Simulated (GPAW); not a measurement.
**Ballistic transport through an Al chain with two Li atoms in line, from relaxation to T(E)**

How well does an Al chain with two Li atoms in line conduct once its atoms have relaxed, and how much do cheaper levels lose?

Main program and level: GPAW 26.7.0; GPAW LCAO, PAW setups; relaxation of the junction within the symmetry of its start, lead ends held, in the first sound run; inputs show where later runs differ.

## Step 1: Set-up

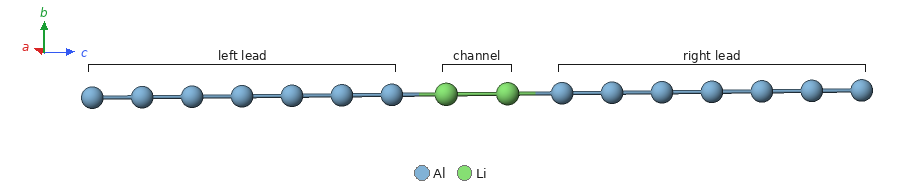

Start, viewed from the side, with the c axis across the page; aluminium light blue, lithium green.

The cell holds 16 atoms: 14 Al and 2 Li. Cell: a = 9.000 Å, b = 9.000 Å, c = 39.387 Å, α = 90.0°, β = 90.0°, γ = 90.0°. Regions: left lead, 7 atoms (7 Al); channel, 2 atoms (2 Li); right lead, 7 atoms (7 Al). Vacuum lies along a and b. The structure is stacked along c, and the current runs across the ab planes.

## Step 2: Relaxing the atoms

Transmission follows bond lengths closely, so the atoms between the held lead ends are relaxed first, within whatever symmetry the start has.

File run.py:

```python
import json
from ase import Atoms
from ase.constraints import FixAtoms
from ase.optimize import BFGS
from gpaw import GPAW, FermiDirac

device = Atoms(
    ['Al', 'Al', 'Al', 'Al', 'Al', 'Al', 'Al', 'Li', 'Li', 'Al', 'Al', 'Al', 'Al', 'Al', 'Al', 'Al'],
    positions=[
        [4.50000, 4.50000, 1.20000],
        [4.50000, 4.50000, 3.60000],
        [4.50000, 4.50000, 6.00000],
        [4.50000, 4.50000, 8.40000],
        [4.50000, 4.50000, 10.80000],
        [4.50000, 4.50000, 13.20000],
        [4.50000, 4.50000, 15.60000],
        [4.50000, 4.50000, 18.21830],
        [4.50000, 4.50000, 21.16830],
        [4.50000, 4.50000, 23.78660],
        [4.50000, 4.50000, 26.18660],
        [4.50000, 4.50000, 28.58660],
        [4.50000, 4.50000, 30.98660],
        [4.50000, 4.50000, 33.38660],
        [4.50000, 4.50000, 35.78660],
        [4.50000, 4.50000, 38.18660]],
    cell=[[9.0, 0.0, 0.0], [0.0, 9.0, 0.0], [0.0, 0.0, 39.3866]],
    pbc=True)

device.set_constraint(FixAtoms([0, 1, 2, 3, 4, 5, 10, 11, 12, 13, 14, 15]))
device.calc = GPAW(mode='lcao', basis='dzp', xc='PBE', h=0.18,
                   kpts={'size': (1, 1, 2), 'gamma': True},
                   symmetry={'tolerance': 1e-3, 'extra_ids': [1, 1, 1, 1, 1, 1, 0, 0, 0, 0, 1, 1, 1, 1, 1, 1]},
                   occupations=FermiDirac(0.1), maxiter=250,
                   mixer=dict(beta=0.1, nmaxold=8, weight=100.0),
                   convergence=dict(density=0.0001), txt='relax.txt')
path = []
opt = BFGS(device, maxstep=0.15)
opt.attach(lambda: path.append((device.get_potential_energy(), device.positions.tolist(), device.get_forces().tolist())))
relaxed = bool(opt.run(fmax=0.05, steps=50))
json.dump(dict(relaxed=relaxed, path=path, positions=device.positions.tolist(), moments=device.get_magnetic_moments().tolist(),
               forces=device.get_forces(apply_constraint=False).tolist()), open('result.json', 'w'))
```

On the command line:

```
$ OMP_NUM_THREADS=1 OPENBLAS_NUM_THREADS=1 python run.py
```

What it wrote:

```text
Step          Energy          fmax
BFGS:    0      -26.420727        0.671566
BFGS:    1      -26.432603        0.552379
BFGS:    2      -26.460996        0.215579
BFGS:    3      -26.462644        0.212673
BFGS:    4      -26.468663        0.159984
BFGS:    5      -26.472289        0.110535
BFGS:    6      -26.473440        0.052091
BFGS:    7      -26.473697        0.005199
```

The job ended after 12 min (1 thread of Arm Neoverse N1, shared host; peak memory 1.7 GiB).

Relaxation path:

```csv
step,energy less that of the first step (eV),largest force (eV/Å)
1,0.0000,0.6716
2,-0.0115,0.5524
3,-0.0390,0.2156
4,-0.0405,0.2127
5,-0.0463,0.1600
6,-0.0499,0.1105
7,-0.0511,0.0521
8,-0.0514,0.0052
```

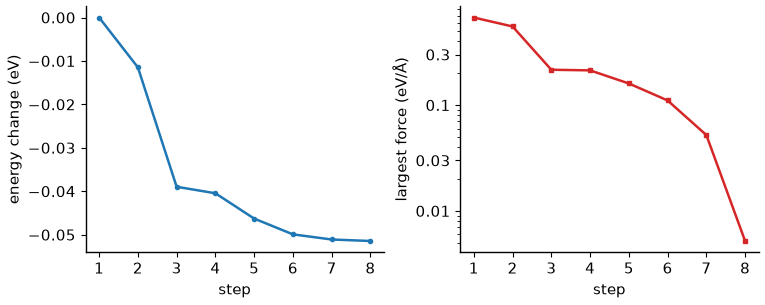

Energy and largest force along the relaxation.

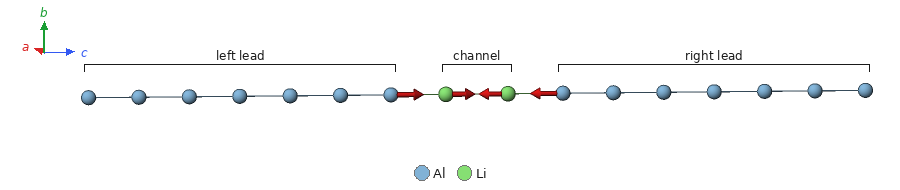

Displacements in the relaxation, exaggerated; the longest in the cell stands for 0.08 Å.

The atoms that moved most (Å):

```csv
atom,dx,dy,dz,length
Al10,0.000,0.000,-0.076,0.076
Al7,0.000,0.000,0.076,0.076
Li9,0.000,0.000,-0.066,0.066
Li8,0.000,0.000,0.066,0.066
```

The relaxation lowered the energy of the cell by 0.0514 eV (energies extrapolated to zero smearing; the optimiser's log prints free energies). The largest force left on a free atom is 0.0052 eV/Å.

## Step 3: Double-zeta polarised basis

The script solves lead and junction separately, takes H and S in the orbital basis, and joins semi-infinite leads through their self-energies; the dzp basis is the working standard.

This step: GPAW LCAO, PAW setups; Landauer transmission from Green's functions with principal layers (ASE), zero bias (GPAW 26.7.0).

File run.py:

```python
import json
import numpy as np
from ase import Atoms
from ase.transport.calculators import TransportCalculator
from gpaw import GPAW, FermiDirac
from gpaw.lcao.tools import get_lcao_hamiltonian
from scipy.linalg import eigh

# The junction with lead layers at both ends, along the third cell vector
device = Atoms(
    ['Al', 'Al', 'Al', 'Al', 'Al', 'Al', 'Al', 'Li', 'Li', 'Al', 'Al', 'Al', 'Al', 'Al', 'Al', 'Al'],
    positions=[
        [4.50000, 4.50000, 1.20000],
        [4.50000, 4.50000, 3.60000],
        [4.50000, 4.50000, 6.00000],
        [4.50000, 4.50000, 8.40000],
        [4.50000, 4.50000, 10.80000],
        [4.50000, 4.50000, 13.20000],
        [4.50000, 4.50000, 15.67622],
        [4.50000, 4.50000, 18.28422],
        [4.50000, 4.50000, 21.10238],
        [4.50000, 4.50000, 23.71038],
        [4.50000, 4.50000, 26.18660],
        [4.50000, 4.50000, 28.58660],
        [4.50000, 4.50000, 30.98660],
        [4.50000, 4.50000, 33.38660],
        [4.50000, 4.50000, 35.78660],
        [4.50000, 4.50000, 38.18660]],
    cell=[[9.0, 0.0, 0.0], [0.0, 9.0, 0.0], [0.0, 0.0, 39.3866]],
    pbc=True)

# One principal layer of the lead: the first 4 atoms of the device
lead = Atoms(
    ['Al', 'Al', 'Al', 'Al'],
    positions=[
        [4.50000, 4.50000, 1.20000],
        [4.50000, 4.50000, 3.60000],
        [4.50000, 4.50000, 6.00000],
        [4.50000, 4.50000, 8.40000]],
    cell=[[9.0, 0.0, 0.0], [0.0, 9.0, 0.0], [0.0, 0.0, 9.6]],
    pbc=True)

settings = dict(mode='lcao', basis='dzp', xc='PBE', h=0.2,
                occupations=FermiDirac(0.1), maxiter=250,
                mixer=dict(beta=0.1, nmaxold=8, weight=100.0),
                convergence=dict(density=0.0001))
energies = np.arange(-2, 2 + 1e-9, 0.025)
eta = 0.0001
n1, n2 = 1, 1
# k and -k transmit alike, so half of the mesh across the current serves
mesh = [(i, j) for i in range(n1) for j in range(n2) if (i, j) <= (-i % n1, -j % n2)]
weights = np.array([1 if (i, j) == (-i % n1, -j % n2) else 2 for i, j in mesh]) / (n1 * n2)

# [... helper functions left out ...]
fermi_lead = ground_state(lead, (1, 1, 12), 'lead.txt')
fermi_device = ground_state(device, (1, 1, 2), 'device.txt')
# [... loop over the mesh left out, but for ...]
        # Shift the lead onto the potential of the device's first layer
        shift = ((H[:, 0, 0] - H0[:, 0, 0]) / S0[0, 0]).real.mean()
# [...]
kT = 8.617333e-5 * 300
bias = [0.1, 0.2, 0.5, 1.0, 1.5, 2.0]
# [... integrals and printing left out ...]
```

What it wrote:

```text
basis functions: device 192, principal layer 52
Fermi level: lead -3.1259 eV, device -2.9660 eV; lead shifted by 0.0048 eV
largest coupling past the next layer 1.42e-15 eV, largest misfit of the first layer 0.014 eV
  E-E_F (eV)   T (one spin)  channels
    -2.000    4.0568e-04    1.0000
    -1.975    4.4797e-04    1.0000
    -1.950    4.9474e-04    1.0000
    -1.925    5.4650e-04    1.0000
    -1.900    6.0380e-04    1.0000
    -1.875    6.6728e-04    1.0000
    -1.850    7.3762e-04    1.0000
    -1.825    8.1561e-04    1.0000
    -1.800    9.0213e-04    1.0000
    -1.775    9.9813e-04    1.0000
    -1.750    1.1047e-03    1.0000
    -1.725    1.2230e-03    1.0000
    -1.700    1.3543e-03    1.0000
    -1.675    1.5001e-03    1.0000
    -1.650    1.6617e-03    1.0000
    -1.625    1.8408e-03    1.0000
[...]
1.825    5.5420e-02    3.0000
     1.850    5.7385e-02    3.0000
     1.875    5.9391e-02    3.0000
     1.900    6.1439e-02    3.0000
     1.925    6.3530e-02    3.0000
     1.950    6.5664e-02    3.0000
     1.975    6.7842e-02    3.0000
     2.000    7.0065e-02    3.0000
conductance at 300 K: 0.0010657 G0 a cell; thermopower -20.24 uV/K
current from the zero-bias T(E) at 0.1 V: 0.0082022 uA
current from the zero-bias T(E) at 0.2 V: 0.016098 uA
current from the zero-bias T(E) at 0.5 V: 0.036464 uA
current from the zero-bias T(E) at 1.0 V: 0.0645 uA
current from the zero-bias T(E) at 1.5 V: 0.097815 uA
current from the zero-bias T(E) at 2.0 V: 0.15722 uA
```

Wall time 1.9 min (1 thread); peak memory 1.2 GiB.

Numbers from this step:

```yaml
conductance: 0.001066 G₀
thermopower: -20.24 μV/K
largest_coupling_past_the_next_principal_layer: 1.42e-15 eV
largest_misfit_of_the_first_principal_layer: 0.01370 eV
shift_that_aligns_the_lead: 0.004815 eV
basis_functions_of_the_junction: 192
basis_functions_of_a_principal_layer: 52
transmission_at_the_fermi_level_one_spin: 0.001087
open_channels_of_the_lead_at_the_fermi_level_one_spin: 2
```

One spin. The transmission, zone mean by energy, zero at the Fermi level:

```csv
energy (eV),"transmission, zone mean"
-2.000,4.1e-4
-1.800,9.0e-4
-1.600,0.00204
-1.400,0.00412
-1.200,1.5e-7
-1.000,2.8e-10
-0.800,6.3e-12
-0.600,1.9e-12
-0.400,1.1e-11
-0.200,3.2e-4
0.000,0.00109
0.200,0.00134
0.400,0.00140
0.600,0.00166
0.800,0.00210
1.000,0.00641
1.200,0.0167
1.400,0.0274
1.600,0.0394
1.800,0.0535
2.000,0.0701
```

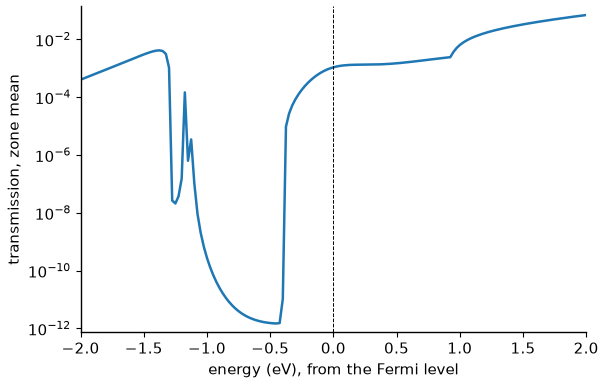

Transmission, zone mean, plotted against energy.

Crossings of the lead's bands, unfolded to its shortest repeat. Table of open channels, zone mean by energy, zero at the Fermi level:

```csv
energy (eV),"open channels, zone mean"
-2.000,1
-1.800,1
-1.600,1
-1.400,1
-1.200,0
-1.000,0
-0.800,0
-0.600,0
-0.400,0
-0.200,2
0.000,2
0.200,2
0.400,2
0.600,2
0.800,2
1.000,3
1.200,3
1.400,3
1.600,3
1.800,3
2.000,3
```

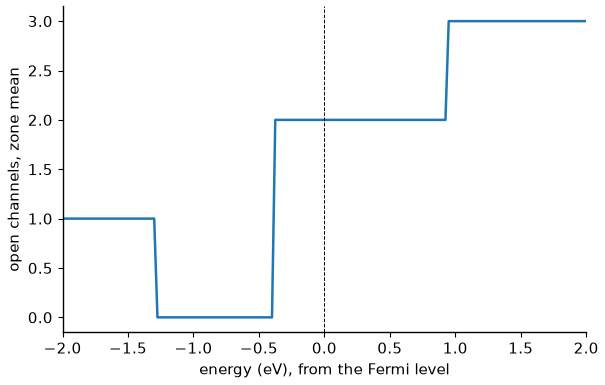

Open channels, zone mean against energy.

Not self-consistent under bias; the bias window is split evenly. Table of current through one cell, from the zero-bias transmission by bias:

```csv
bias (V),"current through one cell, from the zero-bias transmission (nA)"
0.100,8.20
0.200,16.1
0.500,36.5
1.000,64.5
1.500,97.8
2.000,157
```

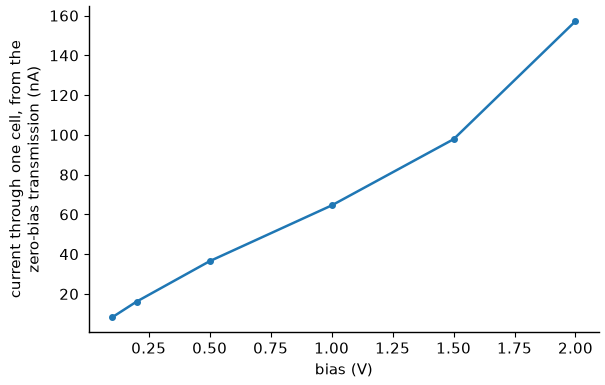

Current through one cell, from the zero-bias transmission, plotted against bias.

Table of transmission of the three most open eigenchannels by energy, zero at the Fermi level:

```csv
energy (eV),channel 1,channel 2,channel 3
-2.000,4.1e-4,1.3e-12,0
-1.800,9.0e-4,1.1e-12,0
-1.600,0.00204,1.0e-12,0
-1.400,0.00412,0,0
-1.200,1.5e-7,0,0
-1.000,2.8e-10,0,0
-0.800,5.5e-12,0,0
-0.600,1.0e-12,0,0
-0.400,4.5e-12,4.5e-12,0
-0.200,1.6e-4,1.6e-4,1.8e-12
0.000,5.4e-4,5.4e-4,8.5e-11
0.200,6.7e-4,6.7e-4,4.7e-12
0.400,7.0e-4,7.0e-4,2.3e-12
0.600,8.3e-4,8.3e-4,4.1e-12
0.800,0.00105,0.00105,3.4e-11
1.000,0.00375,0.00133,0.00133
1.200,0.0134,0.00164,0.00164
1.400,0.0233,0.00203,0.00203
1.600,0.0344,0.00250,0.00250
1.800,0.0474,0.00306,0.00306
2.000,0.0626,0.00371,0.00371
```

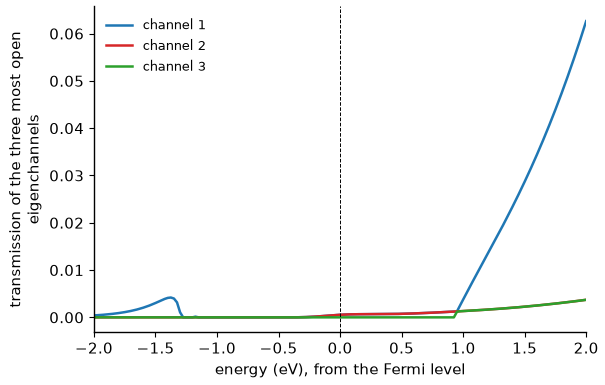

Transmission of the three most open eigenchannels against energy.

Couplings past the next layer reach 1.4e-15 eV, small enough to drop; the matrix elements of the cell's first layer differ from the bulk lead's by up to 0.014 eV. That layer keeps its own values in the calculation, and only beyond it is the lead taken as perfect. The Fermi levels of lead and junction count from different zeros of potential, one for each periodic cell; with both set to zero, the small remaining shift is what aligns them. By hand: G = 0.001066 × 77.48 μS = 0.0826 μS, a resistance of 12111 kΩ; at 0.1 V a linear junction would pass 0.00826 μA, and the integral over the bias window gives 0.00820 μA. Mott's formula, S = -(π²/3)(k_B²T/e) d ln T/dE, has the prefactor 7.33 μV/K·eV at 300 K; T = 0.001004 at -0.025 eV and 0.001157 at 0.025 eV give a slope of 2.84 per eV and S = -20.8 μV/K, beside -20.2 μV/K from the thermal integral, which interpolates the same grid.

## Step 4: Single-zeta polarised basis

The second zeta is dropped, the polarisation orbitals stay.

run.py, as its differences from that of step 3:

```diff
@@ -42,3 +42,3 @@
 
-settings = dict(mode='lcao', basis='dzp', xc='PBE', h=0.2,
+settings = dict(mode='lcao', basis='szp(dzp)', xc='PBE', h=0.2,
                 occupations=FermiDirac(0.1), maxiter=250,
```

What it wrote:

```text
basis functions: device 134, principal layer 36
Fermi level: lead -3.5823 eV, device -3.3136 eV; lead shifted by 0.0084 eV
largest coupling past the next layer 1.49e-15 eV, largest misfit of the first layer 0.022 eV
  E-E_F (eV)   T (one spin)  channels
    -2.000    3.1733e-04    1.0000
    -1.975    3.4617e-04    1.0000
    -1.950    3.7767e-04    1.0000
    -1.925    4.1208e-04    1.0000
    -1.900    4.4967e-04    1.0000
    -1.875    4.9073e-04    1.0000
    -1.850    5.3557e-04    1.0000
    -1.825    5.8449e-04    1.0000
    -1.800    6.3782e-04    1.0000
    -1.775    6.9588e-04    1.0000
    -1.750    7.5897e-04    1.0000
    -1.725    8.2732e-04    1.0000
    -1.700    9.0109e-04    1.0000
    -1.675    9.8025e-04    1.0000
    -1.650    1.0645e-03    1.0000
    -1.625    1.1531e-03    1.0000
[...]
1.825    5.2735e-02    3.0000
     1.850    5.4442e-02    3.0000
     1.875    5.6187e-02    3.0000
     1.900    5.7970e-02    3.0000
     1.925    5.9792e-02    3.0000
     1.950    6.1654e-02    3.0000
     1.975    6.3557e-02    3.0000
     2.000    6.5503e-02    3.0000
conductance at 300 K: 0.0011828 G0 a cell; thermopower -17.2 uV/K
current from the zero-bias T(E) at 0.1 V: 0.0091002 uA
current from the zero-bias T(E) at 0.2 V: 0.017833 uA
current from the zero-bias T(E) at 0.5 V: 0.039717 uA
current from the zero-bias T(E) at 1.0 V: 0.067257 uA
current from the zero-bias T(E) at 1.5 V: 0.09958 uA
current from the zero-bias T(E) at 2.0 V: 0.23431 uA
```

Run time: 95 s. Hardware: 1 thread; peak memory 1.2 GiB.

Numbers from this step:

| Quantity | Value |
| --- | --- |
| conductance | 0.001183 G₀ |
| thermopower | -17.20 μV/K |
| largest coupling past the next principal layer | 1.49e-15 eV |
| largest misfit of the first principal layer | 0.02173 eV |
| shift that aligns the lead | 0.008430 eV |
| basis functions of the junction | 134 |
| basis functions of a principal layer | 36 |
| transmission at the Fermi level (one spin) | 0.001207 |

One spin. Transmission, zone mean against energy, zero at the Fermi level:

```csv
energy (eV),"transmission, zone mean"
-2.000,3.2e-4
-1.800,6.4e-4
-1.600,0.00124
-1.400,7.3e-4
-1.200,6.9e-7
-1.000,3.9e-11
-0.800,1.9e-12
-0.600,0
-0.400,0
-0.200,3.8e-4
0.000,0.00121
0.200,0.00139
0.400,0.00136
0.600,0.00155
0.800,0.00360
1.000,0.0121
1.200,0.0200
1.400,0.0288
1.600,0.0389
1.800,0.0511
2.000,0.0655
```

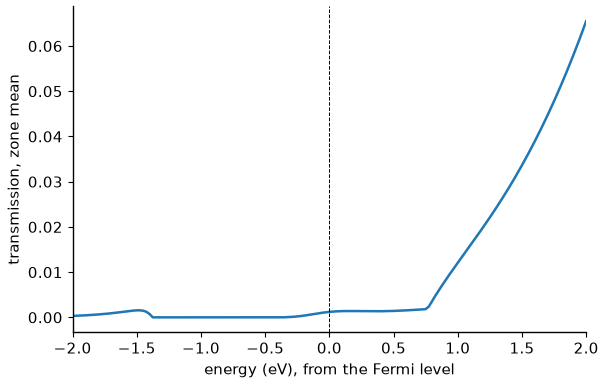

Transmission, zone mean against energy.

Crossings of the lead's bands, unfolded to its shortest repeat. The open channels, zone mean by energy, zero at the Fermi level:

```csv
energy (eV),"open channels, zone mean"
-2.000,1
-1.800,1
-1.600,1
-1.400,1
-1.200,0
-1.000,0
-0.800,0
-0.600,0
-0.400,0
-0.200,2
0.000,2
0.200,2
0.400,2
0.600,2
0.800,3
1.000,3
1.200,3
1.400,3
1.600,3
1.800,3
2.000,3
```

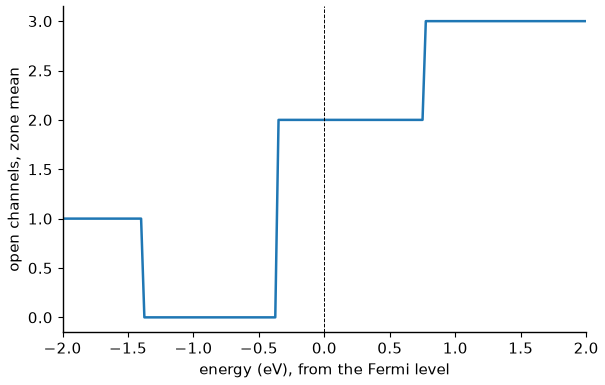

Open channels, zone mean, plotted against energy.

Not self-consistent under bias; the bias window is split evenly. The current through one cell, from the zero-bias transmission by bias:

```csv
bias (V),"current through one cell, from the zero-bias transmission (nA)"
0.100,9.10
0.200,17.8
0.500,39.7
1.000,67.3
1.500,99.6
2.000,234
```

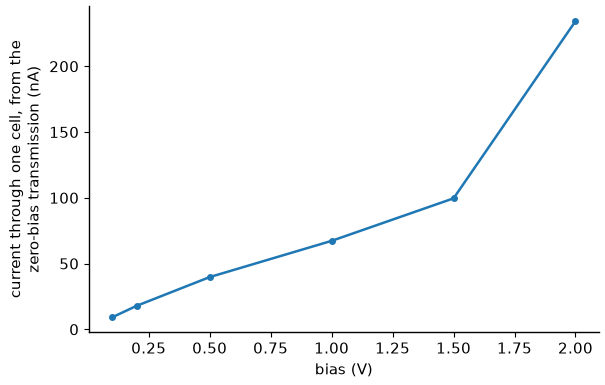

Current through one cell, from the zero-bias transmission against bias.

Table of transmission of the three most open eigenchannels by energy, zero at the Fermi level:

```csv
energy (eV),channel 1,channel 2,channel 3
-2.0000,3.2e-4,0,0
-1.7500,7.6e-4,0,0
-1.5000,0.00155,0,0
-1.2500,3.8e-8,0,0
-1.0000,3.9e-11,0,0
-0.7500,1.2e-12,0,0
-0.5000,0,0,0
-0.2500,1.0e-4,1.0e-4,0
0.0000,6.0e-4,6.0e-4,5.2e-11
0.2500,6.9e-4,6.9e-4,3.4e-12
0.5000,7.1e-4,7.1e-4,6.0e-12
0.7500,9.1e-4,9.1e-4,2.6e-9
1.0000,0.00971,0.00118,0.00118
1.2500,0.0191,0.00149,0.00149
1.5000,0.0299,0.00188,0.00188
1.7500,0.0431,0.00236,0.00236
2.0000,0.0597,0.00291,0.00291
```

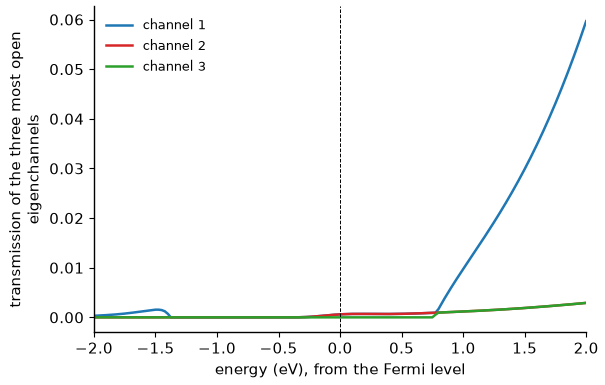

Transmission of the three most open eigenchannels against energy.

The conductance, 0.00118 G₀, lies 11 % above that of the dzp run.

(Part 1 of 2 ends here.)

[Logs are printed without paths, hosts, clocks, repeated set-up lines and the standing remarks that a program may print on its own settings, such as how far it seeks lower states.]

[Hosts, paths, dates, database ids (printed as entryN), source tags and the programs' standing remarks are cut or masked in the printed files.]
